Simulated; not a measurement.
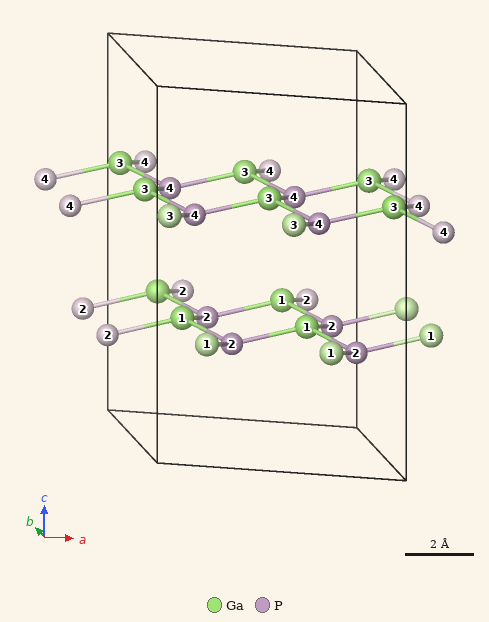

Fig. 1: The input geometry (ball-and-stick view of the 2 × 2 repeat of the cell, with the vacuum cut short, seen slightly off an axis; neighbours outside the cell are drawn fainter; atoms are numbered from 1 in the order of the input). Near neighbours in the crystal (not all of them lie inside the picture): Ga has 3 P at 2.28 Å; P has 3 Ga at 2.28 Å.

GaP: single-point calculation

- system: GaP (slab, 4 atoms in the cell)
- method: DFT, PBE, dispersion d3bj, plane waves, PAW, no spin polarisation

Figures and captions count atoms from 1; the log counts them from 0 in places.

### Input file
```yaml
crystal:
  lattice:
    - [3.8810983029, 0.0, 0.0]
    - [-1.9405491515, 3.3611297249, 0.0]
    - [0.0, 0.0, 18.2908062858]
  atoms:
    - { symbol: Ga, position: [0.3333333333, 0.6666666666, 0.269429895] }
    - { symbol: P, position: [0.6666666667, 0.3333333334, 0.2460252397] }
    - { symbol: Ga, position: [0.0, 1.5, 0.4830121784] }
    - { symbol: P, position: [0.3333333333, 1.1666666667, 0.4608830553] }
basis:
  ecutwfc: 420
kpoints:
  mp_grid: { grid: [7, 7, 1] }
hamiltonian:
  xc: pbe
  dispersion: d3bj
scf:
  occupations: { method: gaussian, width: 0.05 }
  lower_state_search: full
output:
  forces: true
  eigenvalues: true
efield:
  axis: 3
  dipole_correction: true
  ramp_width: 0.04
accuracy: low
```

Run on 1 thread of AMD EPYC (Zen 5), 32 GiB of memory available, shared host.

Launch command:
```bash
dft run input.yaml --threads 1 --pin off --max-ram 3072MiB --backend cpu --events-out ev --progress --plain --runs-dir out
```

### Output
```
the run goes by scf.lower_state_search full: where its kind and settings allow, a search for a lower-energy state can add stability tests and further SCF calculations, which can take many times as long as the SCF (see the manual's entry of the key); standard usually adds fewer, off none
Engine: dft, x86_64-unknown-linux-gnu
Pseudopotentials: kind: paw
Pseudopotential: Ga, paw, valence charge 13, recommended cutoff 420 eV (normal), Ga.paw
Pseudopotential: P, paw, valence charge 5, recommended cutoff 420 eV (normal), P.paw
Functional definition: PBE
  parameter kappa = 0.804
  parameter beta = 0.06672455060314922
  exchange = pbe_x(kappa = kappa, mu = beta*pi^2/3)
  correlation = pbe_c(beta = beta)
Crystal: 4 atoms, lattice volume = 238.601 Å³
Basis set: ecut = 420 eV, 4729 PW (Γ), exchange–correlation on 54×54×250 points (8 copies of the dense FFT grid, shifted against one another)
Bands: 22, of which v1, the nominal top of the filled ones, is band 18 counted from 1 (17 counted from 0)
Symmetry: 2 space group operations
Space group: Cm (ITA 8), of the structure as read, at distance tolerance 6.2e-5 Å
k-points: 16 of 49 (time reversal used)
Non-local potential: Ga, projectors of the file, l = 0: 2, l = 1: 2, l = 2: 3, l = 3: 1
Non-local potential: P, projectors of the file, l = 0: 2, l = 1: 2, l = 2: 2
PAW form: soft (Blöchl's): semilocal exchange-correlation on the pseudo side does not see the compensation charge
PAW one-centre angular grid: Ga, 590 points (default); XC on 64 Gauss nodes
PAW one-centre angular grid: P, 110 points (default); XC on 64 Gauss nodes
Initial density: superposition of atomic densities (neutral atoms: chi_scale 0, normalization atom), corrected by the library's trained network
Initial wavefunctions: pseudopotential atomic-orbital guess
Functional: x = pbe(κ = 0.804, μ = 0.2195149727645171), c = pbe(β = 0.06672455060314922)
SCF iter   1: F=—  HF=-9078.073740 eV  |F-HF|=—  |Δ(HF+E_count)|=         —  Δρ=1.96e-3  dr2=2.64e-2  ethr=1.77e-3  p=0.086 e·Å  D=6.55e-2 V/Å  ΔV_dip=-1.20 eV  dr2_dipole=3.10e-3  V_vac-E_F(+/−)=3.73/4.93 eV  ⟨swp⟩=8.1  Hψ=2093  notcnv=0
efield: sawtooth ramp at fractional position 0.8445 (placed from the atoms, in the widest stretch of the axis that holds none; the zero of the levels goes with the place), width 0.0400; the density the first Hamiltonian is built on has a dipole p = 0.086 e·Å; the dipole correction subtracts the counter field D = 6.55e-2 V/Å, which shifts the + side's vacuum level by -1.20 eV against the − side's; the planar-averaged density in the ramp window peaks in size at 1.3e-4 e/Å³
preconditioner: auto → Resta (q_TF=auto, 1.991 Å⁻¹)  ε∞=2.2  [insulator: Δε(μ)=1.229 eV  Ē_g=13.295 eV  σ=0.050 eV  W_gap=1.00  n_scr=28 (ndim 8)  ℏωp=14.4 eV  f_vac=0.557  D(μ)=0.00/eV (n_scr^D=0)  ε∞_Penn≈2.2  vacuum switching on, ρ_ref=1.3e-2 e/Å³]
SCF iter   2: F=—  HF=-9078.064630 eV  |F-HF|=—  |Δ(HF+E_count)|=   9.11e-3  Δρ=1.06e-3  dr2=5.33e-3  ethr=7.32e-5  p=0.113 e·Å  D=8.56e-2 V/Å  ΔV_dip=-1.57 eV  dr2_dipole=3.15e-4  V_vac-E_F(+/−)=3.68/5.25 eV  ⟨swp⟩=3.0  Hψ=784  notcnv=0
SCF iter   3: F=—  HF=-9078.064267 eV  |F-HF|=—  |Δ(HF+E_count)|=   3.63e-4  Δρ=4.33e-4  dr2=1.23e-3  ethr=1.48e-5  p=0.107 e·Å  D=8.14e-2 V/Å  ΔV_dip=-1.49 eV  dr2_dipole=1.77e-4  V_vac-E_F(+/−)=3.74/5.23 eV  ⟨swp⟩=2.1  Hψ=467  notcnv=0
SCF iter   4: F=—  HF=-9078.064422 eV  |F-HF|=—  |Δ(HF+E_count)|=   1.55e-4  Δρ=1.72e-4  dr2=1.48e-4  ethr=3.42e-6  p=0.113 e·Å  D=8.61e-2 V/Å  ΔV_dip=-1.57 eV  dr2_dipole=4.10e-5  V_vac-E_F(+/−)=3.73/5.30 eV  ⟨swp⟩=2.9  Hψ=530  notcnv=0
SCF iter   5: F=—  HF=-9078.064481 eV  |F-HF|=—  |Δ(HF+E_count)|=   5.86e-5  Δρ=8.95e-5  dr2=4.05e-5  ethr=4.10e-7  p=0.111 e·Å  D=8.41e-2 V/Å  ΔV_dip=-1.54 eV  dr2_dipole=4.94e-6  V_vac-E_F(+/−)=3.75/5.29 eV  ⟨swp⟩=2.2  Hψ=571  notcnv=0
SCF iter   6: F=—  HF=-9078.064471 eV  |F-HF|=—  |Δ(HF+E_count)|=   9.57e-6  Δρ=2.00e-5  dr2=1.04e-6  ethr=1.13e-7  p=0.111 e·Å  D=8.44e-2 V/Å  ΔV_dip=-1.54 eV  dr2_dipole=2.40e-9  V_vac-E_F(+/−)=3.75/5.29 eV  ⟨swp⟩=2.2  Hψ=627  notcnv=0
SCF iter   7: F=—  HF=-9078.064474 eV  |F-HF|=—  |Δ(HF+E_count)|=   2.76e-6  Δρ=7.24e-6  dr2=1.80e-7  ethr=2.90e-9  p=0.111 e·Å  D=8.43e-2 V/Å  ΔV_dip=-1.54 eV  dr2_dipole=2.92e-8  V_vac-E_F(+/−)=3.75/5.29 eV  ⟨swp⟩=2.6  Hψ=698  notcnv=0
SCF iter   8: F=-9078.064474 eV  HF=-9078.064474 eV  |F-HF|=6.09e-8  |Δ(HF+E_count)|=   3.43e-7  Δρ=3.01e-6  dr2=2.12e-8  ethr=2.78e-10  p=0.111 e·Å  D=8.43e-2 V/Å  ΔV_dip=-1.54 eV  dr2_dipole=6.31e-10  V_vac-E_F(+/−)=3.75/5.29 eV  ⟨swp⟩=7.9  Hψ=1713  notcnv=0
SCF 1 converged in 8 iterations: F = -9078.064474 eV  dr2 = 2.12e-8
  greatest PAW one-centre occupation: 0.995 electrons in one spin orbital (limit 2), on the Ga atom at site 2 (counted from 0), in its partial waves of l = 2
Symmetry: 1 space group operations
k-points: 25 of 49 (time reversal used)
Initial density: read from a saved state, or passed on in memory by an earlier SCF of this step, an earlier step, the calling program or the single point that the run made first
iter 1 solved again at ethr=5.99e-7 eV; its pass at ethr=3.10e-3 eV (dr2=2.16e-4 eV) is discarded
SCF iter   1: F=—  HF=-9078.064488 eV  |F-HF|=—  |Δ(HF+E_count)|=         —  Δρ=3.40e-6  dr2=2.71e-8  ethr=5.99e-7  p=0.111 e·Å  D=8.43e-2 V/Å  ΔV_dip=-1.54 eV  dr2_dipole=4.02e-10  V_vac-E_F(+/−)=3.75/5.29 eV  ⟨swp⟩=4.0  Hψ=4805  notcnv=0
efield: sawtooth ramp at fractional position 0.8445 (kept from the solve that this one continues, or follows in the run), width 0.0400; the density the first Hamiltonian is built on has a dipole p = 0.111 e·Å; the dipole correction subtracts the counter field D = 8.43e-2 V/Å, which shifts the + side's vacuum level by -1.54 eV against the − side's; the planar-averaged density in the ramp window peaks in size at 3.4e-6 e/Å³
eigensolver tolerance schedule: the retry pair's looser diagonalisation over-reported the residual by 7966.33 of it (diagonalisation noise at an unbounded share of the residual, at the tolerance the schedule requests for it); recorded, not acted on — ethr = c·dr2/N_el stays at c = 1.0e-1
preconditioner: auto → Resta (q_TF=auto, 1.991 Å⁻¹)  ε∞=2.2  [insulator: Δε(μ)=1.065 eV  Ē_g=13.259 eV  σ=0.050 eV  W_gap=1.00  n_scr=28 (ndim 8)  ℏωp=14.4 eV  f_vac=0.555  D(μ)=0.00/eV (n_scr^D=0)  ε∞_Penn≈2.2  vacuum switching on, ρ_ref=1.3e-2 e/Å³]
SCF iter   2: F=—  HF=-9078.064474 eV  |F-HF|=—  |Δ(HF+E_count)|=   1.38e-5  Δρ=1.76e-6  dr2=6.72e-9  ethr=7.52e-11  p=0.111 e·Å  D=8.43e-2 V/Å  ΔV_dip=-1.54 eV  dr2_dipole=1.96e-11  V_vac-E_F(+/−)=3.75/5.29 eV  ⟨swp⟩=5.0  Hψ=1855  notcnv=0
SCF iter   3: F=-9078.064474 eV  HF=-9078.064474 eV  |F-HF|=9.32e-9  |Δ(HF+E_count)|=   1.62e-8  Δρ=9.38e-7  dr2=2.01e-9  ethr=1.87e-11  p=0.111 e·Å  D=8.43e-2 V/Å  ΔV_dip=-1.54 eV  dr2_dipole=1.43e-10  V_vac-E_F(+/−)=3.75/5.29 eV  ⟨swp⟩=1.5  Hψ=1502  notcnv=0
SCF 2 converged in 3 iterations: F = -9078.064474 eV  dr2 = 2.01e-9
an SCF from the run's close, with 1 of the crystal's symmetry operations given up (25 k-points in place of 16), reached no lower state that the run goes on to. This is no proof of a minimum
SCF converged after 8 iterations
Free energy (F): -9078.064474 eV
Harris-Foulkes:  -9078.064474 eV  (|F-HF|=6.09e-8)
Internal energy: -9078.064474 eV  (E = F + TS)
E sigma→0 (E₀):  -9078.064474 eV
Fermi energy:    -0.415242 eV
Dipole field:    D = 0.084299 V/Å  (p = 0.111157 e·Å, saw-weighted, corrected)
Work function:   Φ+ = 3.7465 eV   Φ− = 5.2884 eV
Levels:          The Fermi level and band energies are counted from a zero that moves with the ramp; work functions are not
--- Per-component energies (eV) ---
  E_band       = -403.888942
  E_kinetic    = 368.505973
  E_local      = -15288.916331  (includes V_loc(G=0)·N_el)
  E_nonlocal   = 916.047935
  E_hartree    = 7334.701701
  E_xc         = -259.220832
  E_vxc        = -234.588186  (∫ρ·V_xc dr)
  E_paw        = -5114.415872  (= ΣΔE_a)
  E_vpaw       = -834.054518  (= ΣTr[D̂ρ^β])
  E_aug_tail   = -0.000223  (compensation charges beyond the density's cutoff)
  E_efield     = 0.004685  (sawtooth field / dipole correction)
  E_vefield    = -0.289165  (∫n·V_field dr)
  E_ewald      = 2965.955972
  E_disp       = -0.727483  (pairwise vdW)
  E_smearing   = -0.000000  (= −TS)
  E_closure    = -0.000000  (closes the sum)
  Σ components = -9078.064474   (vs F -9078.064474, Δ=0.00e0)
--- Forces (eV/Å), atoms counted from 1 ---
  atom   1  Ga    -0.03013822    -0.01740031     0.00096082
  atom   2  P      0.11497054     0.06637827    -0.00046387
  atom   3  Ga     0.01567133     0.00904785     0.00058407
  atom   4  P     -0.10050632    -0.05802735    -0.00108912
  max |Σ_I F_I| component: 8.10e-6 eV/Å
--- Band table (eV; the first three rows and the last of 16) ---
  k-point 0: bands = ["-16.1554", "-16.0288", "-16.0271", "-15.9660", "-15.9631", "-15.4051", "-15.2778", "-15.2772", "-15.2159", "-15.2148", "-12.7035", "-11.9079", "-4.3214", "-2.8787", "-2.0943", "-2.0860", "-1.3087", "-1.3084", "0.1165", "0.8975", "2.1875", "3.1964"]
  k-point 1: bands = ["-16.1457", "-16.0331", "-16.0207", "-15.9673", "-15.9620", "-15.3953", "-15.2827", "-15.2718", "-15.2187", "-15.2112", "-12.4932", "-11.6984", "-4.2249", "-3.7312", "-3.0224", "-2.4619", "-2.3883", "-1.6763", "1.1403", "1.9231", "2.3593", "3.2594"]
  k-point 2: bands = ["-16.1309", "-16.0389", "-16.0095", "-15.9738", "-15.9512", "-15.3795", "-15.2907", "-15.2623", "-15.2253", "-15.1988", "-11.8945", "-11.1032", "-5.9976", "-5.2167", "-3.3221", "-3.0934", "-2.3135", "-1.9335", "1.0005", "1.7287", "2.0218", "2.8539"]
  k-point 15: bands = ["-16.1157", "-16.0420", "-16.0063", "-15.9788", "-15.9388", "-15.3659", "-15.2943", "-15.2595", "-15.2279", "-15.1875", "-10.8724", "-10.0935", "-7.8008", "-7.0292", "-4.3700", "-3.5696", "-2.1352", "-1.1671", "0.6045", "1.2489", "2.2653", "2.8987"]
```

### Summary

| quantity | value |
| --- | --- |
| outcome | converged |
| electrons treated | 36 |
| free energy | −9078.0645 eV |
| Fermi energy | −0.415 eV |
| gap on the k-point mesh | 1.07 eV |
| largest force (length of the vector) | 0.133 eV/Å |
| wall time | 34 s |
| peak memory | 0.53 GiB |

### Notes

Settings chosen away from the usual ones: kpoints.mp_grid.grid set to [7, 7, 1] (from [9, 9, 1]); scf.lower_state_search set to full; accuracy set to low. These settings are looser than, or depart from, a standard set-up, so the numbers are not reference values for this system. The input asks for low accuracy.
